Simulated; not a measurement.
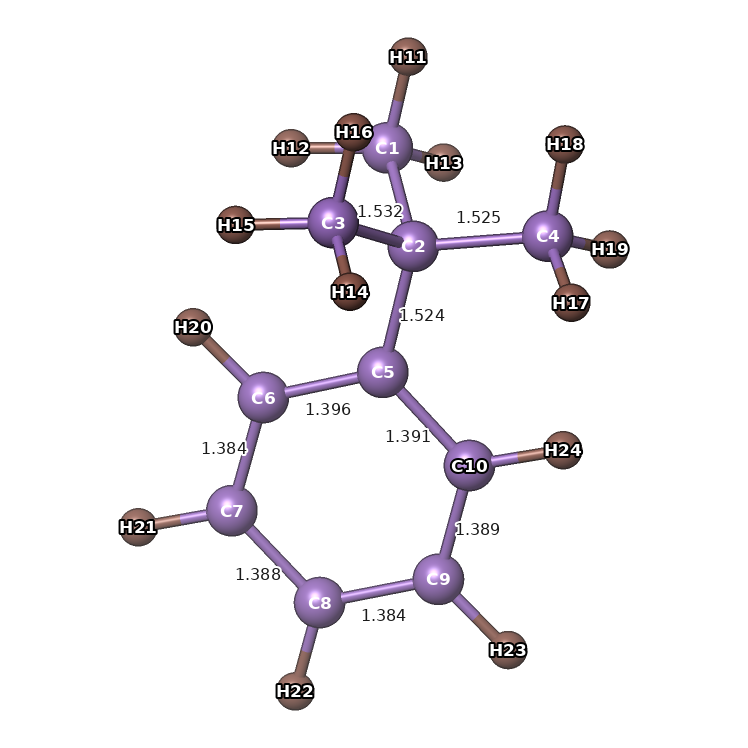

Bond lengths are marked in Å; every bond is drawn as one stick. Computed geometry: PBE0-D4/def2-TZVP optimisation. No frequency run is at hand to confirm it as a minimum.

> Assign a bond order to each marked bond.

C2–C3 single; C2–C4 single; C2–C5 single; C5–C6 aromatic; C5–C10 aromatic; C6–C7 aromatic; C7–C8 aromatic; C8–C9 aromatic; C9–C10 aromatic.

> Write the SMILES.

CC(C)(C)c1ccccc1

Cost: the PBE0-D4/def2-TZVP relaxation behind this took 14 s (wall time) on one NVIDIA H100 GPU, with 4 threads of AMD EPYC 7R13. Shared host and GPU; development build.
